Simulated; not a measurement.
# TaCrS3: one candidate structure, part 3 of 4

Where does TaCrS3 go from the start given, hexagonal perovskite (2H) type (P6_3/mmc, No. 194)?

DFT PBE, scalar-relativistic, plane waves, PAW. The steps go on from the part before.

**4. Full relaxation**

File input.yaml:

```yaml
crystal:
  lattice:
    - [6.3571695778, 0.0, 0.0]
    - [-3.1785847889, 5.5054703505, 0.0]
    - [0.0, 0.0, 4.5532555844]
  atoms:
    - { symbol: Ta, position: [0.3333333333, 0.6666666667, 0.75], spin: 0.89 }
    - { symbol: Ta, position: [0.6666666667, 0.3333333333, 0.25], spin: 0.89 }
    - { symbol: Cr, position: [0.0, 0.0, 0.5], spin: 1.85 }
    - { symbol: Cr, position: [0.0, 0.0, 0.0], spin: 1.85 }
    - { symbol: S, position: [0.1878434071, 0.3756868141, 0.25] }
    - { symbol: S, position: [0.8121565929, 0.1878434071, 0.75] }
    - { symbol: S, position: [0.8121565929, 0.6243131859, 0.75] }
    - { symbol: S, position: [0.1878434071, 0.8121565929, 0.25] }
    - { symbol: S, position: [0.6243131859, 0.8121565929, 0.25] }
    - { symbol: S, position: [0.3756868141, 0.1878434071, 0.75] }
basis:
  ecutwfc: 420
kpoints:
  mp_grid: { grid: [6, 6, 8] }
hamiltonian:
  xc: pbe
scf:
  occupations: { method: gaussian, width: 0.1 }
output:
  forces: true
  stress: true
  eigenvalues: true
  populations: true
magnetization:
  spin_polarized: true
relax:
  adjacent_minimum: "off"
  f_tol: 0.01
  max_steps: 80
  cell: { stress_tol: 0.05 }
```

On the command line:

```sh
dft run input.yaml --threads 1 --pin off --max-ram 2560MiB --backend cpu --events-out ev --progress --plain --runs-dir out
```

Output:

```text
Warning: RAYON_NUM_THREADS=1 ignored (pool sized by the plan → 1); use --threads N
Engine: dft, x86_64-unknown-linux-gnu
Pseudopotentials: kind: paw
Pseudopotential: Ta, paw, valence charge 13, recommended cutoff 420 eV (normal), Ta.paw
Pseudopotential: Cr, paw, valence charge 14, recommended cutoff 420 eV (normal), Cr.paw
Pseudopotential: S, paw, valence charge 6, recommended cutoff 420 eV (normal), S.paw
Functional definition: PBE
  parameter kappa = 0.804
  parameter beta = 0.06672455060314922
  exchange = pbe_x(kappa = kappa, mu = beta*pi^2/3)
  correlation = pbe_c(beta = beta)
Crystal: 10 atoms, lattice volume = 159.360 Å³
Basis set: ecut = 420 eV, 3099 PW (Γ), exchange–correlation on 90×90×64 points (8 copies of the dense FFT grid, shifted against one another)
Bands: 58, of which v1, the nominal top of the filled ones, is band 45 counted from 1 (44 counted from 0)
Symmetry: 24 space group operations
Space group: P63/mmc (ITA 194), of the structure as read, at distance tolerance 5.4e-5 Å
Magnetic group: BNS 194.263 (UNI 1493), of the structure as read, at distance tolerance 5.4e-5 Å
k-points: 35 of 288
Non-local potential: Ta, projectors of the file, l = 0: 3, l = 1: 2, l = 2: 2, l = 3: 1
Non-local potential: Cr, projectors of the file, l = 0: 3, l = 1: 2, l = 2: 3, l = 3: 1
Non-local potential: S, projectors of the file, l = 0: 2, l = 1: 2, l = 2: 2
PAW form: soft (Blöchl's): semilocal exchange-correlation on the pseudo side does not see the compensation charge
PAW one-centre angular grid: Ta, 590 points (default); XC on 64 Gauss nodes
PAW one-centre angular grid: Cr, 590 points (default); XC on 64 Gauss nodes
PAW one-centre angular grid: S, 110 points (default); XC on 64 Gauss nodes
Initial density: superposition of atomic densities (chi_scale 0.1, normalization cell, long waves kept (reshape's long-wave potential 0.01 eV rms))
Starting moments: Σ|m| = 5.48 μB on 4 of 10 sites
Initial wavefunctions: pseudopotential atomic-orbital guess
Functional: x = pbe(κ = 0.804, μ = 0.2195149727645171), c = pbe(β = 0.06672455060314922)
SCF iter   1: F=—  HF=-32031.540241 eV  |F-HF|=—  |Δ(HF+E_count)|=         —  Δρ=2.42e-2 (↑2.10e-2 ↓2.42e-2)  dr2=4.29e0  dr2_m=1.50e-1  M=5.169 μB ∫|m|=5.389 μB  β_m=0.30  ethr=3.10e-3  ⟨swp⟩=5.5  Hψ=14290  notcnv=0
Mixer restart at iter 1: flushing history
preconditioner: auto → Kerker (q_TF=auto, 2.480 Å⁻¹)  [metal: Δε(μ)=0.002 eV  Ē_g=7.092 eV  σ=0.100 eV  W_gap=0.01  n_scr=44 (ndim 8)  ℏωp=22.4 eV  f_vac=0.000  D(μ)=8.43/eV (n_scr^D=82)]
spin=Collinear: Kerker preconditioning applied to the charge; magnetization (m = ρ↑ − ρ↓) channel mixes plain (no charge-response kernel on spin).
SCF iter   2: F=—  HF=-32030.849074 eV  |F-HF|=—  |Δ(HF+E_count)|=   6.91e-1  Δρ=1.83e-2 (↑1.65e-2 ↓1.83e-2)  dr2=3.23e0  dr2_m=9.92e-2  M=5.234 μB ∫|m|=5.484 μB  β_m=0.65  ethr=3.10e-3  ⟨swp⟩=2.0  Hψ=5065  notcnv=0  defer=99
SCF iter   3: F=—  HF=-32029.996738 eV  |F-HF|=—  |Δ(HF+E_count)|=   8.52e-1  Δρ=1.31e-2 (↑1.31e-2 ↓8.90e-3)  dr2=5.40e-1  dr2_m=9.88e-3  M=5.447 μB ∫|m|=5.782 μB  β_m=0.53  ethr=3.10e-3  ⟨swp⟩=3.1  Hψ=6789  notcnv=0  defer=284
SCF iter   4: F=—  HF=-32030.065077 eV  |F-HF|=—  |Δ(HF+E_count)|=   6.83e-2  Δρ=3.24e-3 (↑3.20e-3 ↓3.24e-3)  dr2=4.05e-2  dr2_m=2.50e-3  M=5.550 μB ∫|m|=5.929 μB  β_m=0.77  ethr=6.00e-4  ⟨swp⟩=2.3  Hψ=8230  notcnv=0  defer=274
SCF iter   5: F=—  HF=-32030.209545 eV  |F-HF|=—  |Δ(HF+E_count)|=         —  Δρ=3.18e-3 (↑3.09e-3 ↓3.18e-3)  dr2=4.23e-2  dr2_m=9.16e-3  M=5.838 μB ∫|m|=6.286 μB  β_m=0.77  ethr=4.51e-5  ⟨swp⟩=2.2  Hψ=7289  notcnv=0  defer=275
Mixer restart at iter 5: flushing history
SCF iter   6: F=—  HF=-32030.226847 eV  |F-HF|=—  |Δ(HF+E_count)|=   1.73e-2  Δρ=3.17e-3 (↑3.17e-3 ↓1.29e-3)  dr2=7.79e-3  dr2_m=6.04e-3  M=5.945 μB ∫|m|=6.450 μB  β_m=0.84  ethr=4.51e-5  ⟨swp⟩=2.0  Hψ=7496  notcnv=0  defer=276
SCF iter   7: F=—  HF=-32030.227103 eV  |F-HF|=—  |Δ(HF+E_count)|=   2.55e-4  Δρ=2.04e-3 (↑2.04e-3 ↓1.15e-3)  dr2=1.35e-2  dr2_m=1.40e-3  M=5.980 μB ∫|m|=6.519 μB  β_m=0.72  ethr=8.66e-6  ⟨swp⟩=2.0  Hψ=8178  notcnv=0  defer=286
SCF iter   8: F=—  HF=-32030.225853 eV  |F-HF|=—  |Δ(HF+E_count)|=         —  Δρ=5.78e-4 (↑4.05e-4 ↓5.78e-4)  dr2=1.81e-3  dr2_m=1.17e-4  M=6.027 μB ∫|m|=6.615 μB  β_m=0.72  ethr=8.66e-6  ⟨swp⟩=2.0  Hψ=7502  notcnv=0  defer=267
Mixer restart at iter 8: flushing history
SCF iter   9: F=—  HF=-32030.227117 eV  |F-HF|=—  |Δ(HF+E_count)|=   1.26e-3  Δρ=4.88e-4 (↑4.88e-4 ↓3.82e-4)  dr2=3.16e-4  dr2_m=2.22e-4  M=6.029 μB ∫|m|=6.625 μB  β_m=0.72  ethr=2.01e-6  ⟨swp⟩=2.0  Hψ=6995  notcnv=0  defer=268
SCF iter  10: F=—  HF=-32030.227021 eV  |F-HF|=—  |Δ(HF+E_count)|=   9.63e-5  Δρ=2.77e-4 (↑1.33e-4 ↓2.77e-4)  dr2=3.72e-4  dr2_m=3.85e-5  M=6.036 μB ∫|m|=6.638 μB  β_m=0.76  ethr=3.52e-7  ⟨swp⟩=2.0  Hψ=7063  notcnv=0  defer=270
SCF iter  11: F=—  HF=-32030.226941 eV  |F-HF|=—  |Δ(HF+E_count)|=   7.94e-5  Δρ=2.99e-4 (↑2.99e-4 ↓1.18e-4)  dr2=3.97e-4  dr2_m=1.42e-5  M=6.044 μB ∫|m|=6.658 μB  β_m=0.90  ethr=3.52e-7  ⟨swp⟩=2.2  Hψ=6871  notcnv=0  defer=267
SCF iter  12: F=—  HF=-32030.227060 eV  |F-HF|=—  |Δ(HF+E_count)|=   1.19e-4  Δρ=1.74e-4 (↑1.74e-4 ↓5.75e-5)  dr2=1.13e-4  dr2_m=6.16e-6  M=6.045 μB ∫|m|=6.660 μB  β_m=0.95  ethr=3.52e-7  ⟨swp⟩=2.0  Hψ=4643  notcnv=0  defer=269
SCF iter  13: F=—  HF=-32030.227069 eV  |F-HF|=—  |Δ(HF+E_count)|=   8.94e-6  Δρ=2.79e-5 (↑2.79e-5 ↓1.15e-5)  dr2=2.54e-6  dr2_m=1.20e-7  M=6.047 μB ∫|m|=6.664 μB  β_m=0.96  ethr=1.25e-7  ⟨swp⟩=2.1  Hψ=5043  notcnv=0  defer=271
SCF iter  14: F=—  HF=-32030.226998 eV  |F-HF|=—  |Δ(HF+E_count)|=   7.12e-5  Δρ=3.71e-6 (↑3.21e-6 ↓3.71e-6)  dr2=1.37e-7  dr2_m=1.80e-9  M=6.047 μB ∫|m|=6.664 μB  β_m=0.98  ethr=2.83e-9  ⟨swp⟩=2.0  Hψ=6647  notcnv=0  defer=271
SCF iter  15: F=—  HF=-32030.226998 eV  |F-HF|=—  |Δ(HF+E_count)|=   3.30e-9  Δρ=1.91e-6 (↑1.91e-6 ↓1.41e-6)  dr2=4.25e-8  dr2_m=3.19e-10  M=6.047 μB ∫|m|=6.664 μB  β_m=0.95  ethr=1.52e-10  ⟨swp⟩=2.2  Hψ=6433  notcnv=0  defer=271
SCF iter  16: F=-32030.226998 eV  HF=-32030.226998 eV  |F-HF|=6.13e-9  |Δ(HF+E_count)|=   7.02e-9  Δρ=8.13e-7 (↑8.13e-7 ↓5.10e-7)  dr2=6.73e-9  dr2_m=6.64e-11  M=6.047 μB ∫|m|=6.664 μB  ethr=4.72e-11  ⟨swp⟩=7.6  Hψ=13942  notcnv=0
SCF 1 converged in 16 iterations: F = -32030.226998 eV  dr2 = 6.73e-9
relax step   1: F+E_penalty+E_count = -32030.22699789 eV  Δ(F+E_penalty+E_count) = +0.000e0 eV  max|allowed force component| = 3.590e-3 eV/Å  Δτ_max = 0.0000 Å  P = -0.033 GPa  Ω = 159.360 Å³  (16 SCF iters, dr2 threshold 1.00e-7 eV, accepted)
[... 18 lines left out ...]
relax step   2: F+E_penalty+E_count = -32030.23589977 eV  Δ(F+E_penalty+E_count) = -8.902e-3 eV  max|allowed force component| = 9.277e-2 eV/Å  Δτ_max = 0.0032 Å  P = -0.094 GPa  Ω = 159.794 Å³  energy of the carried Pulay correction = -7.128e-5 eV  (9 SCF iters, dr2 threshold 1.00e-6 eV, accepted)
[... 14 lines left out ...]
relax step   3: F+E_penalty+E_count = -32030.24001032 eV  Δ(F+E_penalty+E_count) = -4.111e-3 eV  max|allowed force component| = 1.572e-2 eV/Å  Δτ_max = 0.0063 Å  P = +0.110 GPa  Ω = 159.553 Å³  energy of the carried Pulay correction = -1.595e-6 eV  (9 SCF iters, dr2 threshold 8.73e-7 eV, accepted)
[... 14 lines left out ...]
relax step   4: F+E_penalty+E_count = -32030.23995483 eV  Δ(F+E_penalty+E_count) = +5.549e-5 eV  max|allowed force component| = 9.502e-3 eV/Å  Δτ_max = 0.0011 Å  P = -0.126 GPa  Ω = 159.844 Å³  energy of the carried Pulay correction = -6.424e-5 eV  (9 SCF iters, dr2 threshold 4.09e-8 eV, accepted)
[... 14 lines left out ...]
relax step   5: F+E_penalty+E_count = -32030.24006107 eV  Δ(F+E_penalty+E_count) = -1.062e-4 eV  max|allowed force component| = 1.311e-4 eV/Å  Δτ_max = 0.0003 Å  P = +0.000 GPa  Ω = 159.685 Å³  energy of the carried Pulay correction = -2.966e-5 eV  (9 SCF iters, dr2 threshold 5.76e-8 eV, accepted)
[... 13 lines left out ...]
relax step   6: F+E_penalty+E_count = -32030.24013128 eV  Δ(F+E_penalty+E_count) = -7.021e-5 eV  max|allowed force component| = 1.239e-4 eV/Å  Δτ_max = 0.0000 Å  P = +0.001 GPa  Ω = 159.685 Å³  stress off target by 4.01e-3 GPa  SCF on the basis re-selected at this cell (its energy is not comparable with the rows above)  (8 SCF iters)
basis re-selected at this cell: Δ(F+E_penalty+E_count) = -7.021e-5 eV, ΔP = +0.001 GPa vs the last step (what re-selecting the basis moved, of the pressure what is left beyond the Pulay correction that the steps carried, after the strain that the cell walked since its last selection, with what the two solves' SCF thresholds leave and, on support functions, any second-order correction that the steps lacked; it is no measure of the basis error at this ecutwfc). This SCF's stress stands 4.01e-3 GPa from its target on what of the cell is left free (relax.cell.stress_tol is 5.00e-2 GPa) and its largest allowed force component is 1.24e-4 eV/Å (relax.f_tol is 1.00e-2 eV/Å): within both
SCF converged after 8 iterations
Magnetization: 6.0077 μB (48.0038 up, 41.9962 down)
Absolute magnetization: 6.6230 μB (∫|ρ↑−ρ↓|, with the PAW one-centre terms)
Spin contamination: 0.1318 ħ² per cell (⟨S²⟩ above its minimum at these occupations)
Per-site moments (μB) at R_I (Å): [(0.8514372202078513, 1.1407537565974744), (0.8514372202078515, 1.1407537565974744), (1.557908755576359, 0.9275976753034917), (1.5579087555763582, 0.9275976753034917), (-0.043619415179701894, 0.9779102412050602), (-0.04361941517970163, 0.9779102412050602), (-0.04361941517970169, 0.9779102412050602), (-0.04361941517970172, 0.9779102412050599), (-0.04361941517970183, 0.9779102412050602), (-0.04361941517970168, 0.9779102412050602)]
Free energy (F): -32030.240131 eV
Harris-Foulkes:  -32030.240131 eV  (|F-HF|=7.28e-12)
Internal energy: -32030.220607 eV  (E = F + TS)
E sigma→0 (E₀):  -32030.230369 eV
Entropy (-TS):   -0.019524 eV (-1.952 meV/atom)
Fermi energy:    13.250479 eV
--- Per-component energies (eV) ---
  E_band       = -655.491158
  E_kinetic    = 2063.831957
  E_local      = -6102.029289  (includes V_loc(G=0)·N_el)
  E_nonlocal   = 362.373780
  E_hartree    = 2524.812097
  E_xc         = -1298.377517
  E_vxc        = -1289.019649  (∫ρ·V_xc dr)
  E_paw        = -22788.447817  (= ΣΔE_a)
  E_vpaw       = -740.273433  (= ΣTr[D̂ρ^β])
  E_aug_tail   = 0.001081  (compensation charges beyond the density's cutoff)
  E_ewald      = -6792.384899
  E_smearing   = -0.019524  (= −TS)
  E_closure    = 0.000000  (closes the sum)
  Σ components = -32030.240131   (vs F -32030.240131, Δ=0.00e0)
--- Forces (eV/Å), atoms counted from 1 ---
  atom   1  Ta     0.00000000     0.00000000    -0.00000000
  atom   2  Ta     0.00000000    -0.00000000     0.00000000
  atom   3  Cr     0.00000000     0.00000000     0.00000000
  atom   4  Cr     0.00000000     0.00000000    -0.00000000
  atom   5  S      0.00000000    -0.00012386     0.00000000
  atom   6  S      0.00010727    -0.00006193     0.00000000
  atom   7  S     -0.00000000     0.00012386    -0.00000000
  atom   8  S     -0.00010727     0.00006193     0.00000000
  atom   9  S      0.00010727     0.00006193    -0.00000000
  atom  10  S     -0.00010727    -0.00006193     0.00000000
  max |Σ_I F_I| component: 2.66e-17 eV/Å
--- Stress (GPa, compression-positive) ---
        0.003181       0.000000       0.000000
        0.000000       0.003181      -0.000000
        0.000000      -0.000000      -0.004012
  P = ⅓ Tr σ = 0.0008 GPa (0.008 kbar)
--- Band table (eV; the first three rows and the last of 70) ---
  k-point 0 ↑: bands = ["-59.4397", "-59.2026", "-56.6092", "-56.6089", "-31.3455", "-30.8703", "-30.8703", "-30.6882", "-30.6882", "-29.9692", "-23.0899", "-23.0899", "-23.0822", "-23.0822", "-23.0705", "-23.0651", "-2.7597", "-0.5542", "-0.3017", "-0.3017", "0.3730", "0.3730", "4.8290", "6.6860", "7.0258", "7.0258", "7.1012", "8.3640", "8.3640", "8.5553", "8.5553", "8.9253", "8.9253", "9.3890", "9.7200", "9.7200", "10.5121", "10.6290", "10.6290", "10.9079", "11.9772", "11.9772", "11.9897", "12.0269", "12.3208", "12.3208", "13.0227", "13.0227", "13.5624", "13.5624", "13.6026", "13.8334", "13.8334", "13.8626", "14.3789", "14.3789", "15.8564", "16.1557"]
[... 3 lines left out ...]
--- Relaxed structure (5 steps of the walk, 5 accepted, 1 SCFs on fresh bases) ---
  F+E_penalty+E_count = -32030.24013128 eV   max|allowed force component| = 1.239e-4 eV/Å   (the final SCF, on the basis selected at the relaxed cell)
  cell:  # Å, volume = 159.6845 Å³
    - [6.402996784523626, 2.7099343938417264e-33, 0.0]
    - [-3.201498392261813, 5.5451578757475355, -5.143426529813497e-19]
    - [0.0, -4.253830114190255e-19, 4.497443274198748]
  atoms:
    - { symbol: Ta, position: [0.33333333333333337, 0.6666666666666669, 0.7500000000000001] }
    - { symbol: Ta, position: [0.6666666666666669, 0.3333333333333333, 0.25] }
    - { symbol: Cr, position: [-4.1512204139996456e-20, -1.821619127336379e-20, 0.5] }
    - { symbol: Cr, position: [-4.1512204139996426e-20, -1.8216191273363795e-20, -1.5971850431597355e-37] }
    - { symbol: S, position: [0.18819131253689655, 0.3763826250737933, 0.25] }
    - { symbol: S, position: [0.8118086874631033, 0.1881913125368966, 0.7500000000000001] }
    - { symbol: S, position: [0.8118086874631034, 0.6236173749262067, 0.7500000000000001] }
    - { symbol: S, position: [0.18819131253689672, 0.8118086874631036, 0.25] }
    - { symbol: S, position: [0.6236173749262068, 0.8118086874631036, 0.25] }
    - { symbol: S, position: [0.37638262507379333, 0.1881913125368966, 0.7500000000000001] }
--- Löwdin populations: 10 sites ---
  site symbol       q [e]    m [muB]
     0     Ta     12.2774     1.3256
     1     Ta     12.2774     1.3256
     2     Cr     13.6640     1.7993
     3     Cr     13.6640     1.7993
     4      S      6.2270    -0.0657
     5      S      6.2270    -0.0657
     6      S      6.2270    -0.0657
     7      S      6.2270    -0.0657
     8      S      6.2270    -0.0657
     9      S      6.2270    -0.0657
  spilling = 0.008386 (of n_electrons = 90.000000)
```

Wall time 5.1 min (1 thread of Intel Xeon Platinum 8259CL at 2.50GHz (Skylake/Cascade Lake), shared host); peak memory 0.84 GiB.

The steps of the relaxation:

```
step  E - E(step 1) (eV/cell)  largest force component (eV/Å)  pressure (GPa)  volume (Å³)
   1                   0.0000                          0.0036           -0.03       159.36
   2                  -0.0089                          0.0928           -0.09       159.79
   3                  -0.0130                          0.0157            0.11       159.55
   4                  -0.0130                          0.0095           -0.13       159.84
   5                  -0.0131                          0.0001            0.00       159.68
   6                  -0.0131                          0.0001            0.00       159.68
```

Step 1 is the start. Step 6 repeats the geometry before it on a plane-wave basis chosen anew for that cell, so its energy need not be comparable with the rows above.

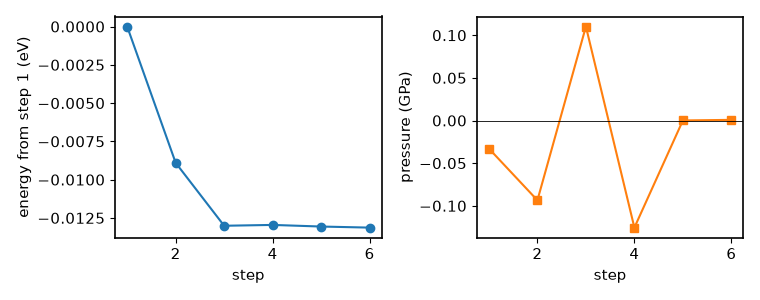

Energy and pressure along the relaxation.

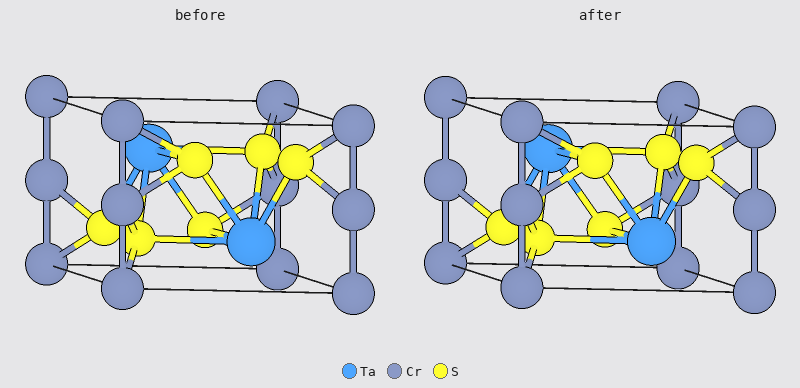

Before and after, at one scale. The change is too small to see at this scale.

|  | before | after | change |
| --- | --- | --- | --- |
| a (Å) | 6.357 | 6.403 | +0.7 % |
| b (Å) | 6.357 | 6.403 | +0.7 % |
| c (Å) | 4.553 | 4.497 | -1.2 % |
| volume (Å³/atom) | 15.94 | 15.97 | +0.2 % |
| shortest distance (Å) | 2.277 | 2.249 | -1.2 % |
| space group (0.01 Å) | P6_3/mmc | P6_3/mmc | same |

The run keeps the 24 symmetry operations of the start, so it could not have lowered the symmetry.

Per atom:

| atom | moment in the atom's sphere (μB) | Löwdin electrons |
| --- | --- | --- |
| Ta1 | 0.85 | 12.28 |
| Ta2 | 0.85 | 12.28 |
| Cr3 | 1.56 | 13.66 |
| Cr4 | 1.56 | 13.66 |
| S5 | -0.04 | 6.23 |
| S6 | -0.04 | 6.23 |
| S7 | -0.04 | 6.23 |
| S8 | -0.04 | 6.23 |
| S9 | -0.04 | 6.23 |
| S10 | -0.04 | 6.23 |

The Löwdin counts miss 0.75 of the 90 electrons, which the atomic orbitals do not span, so they are no charges.

[end of part 3 of 4]
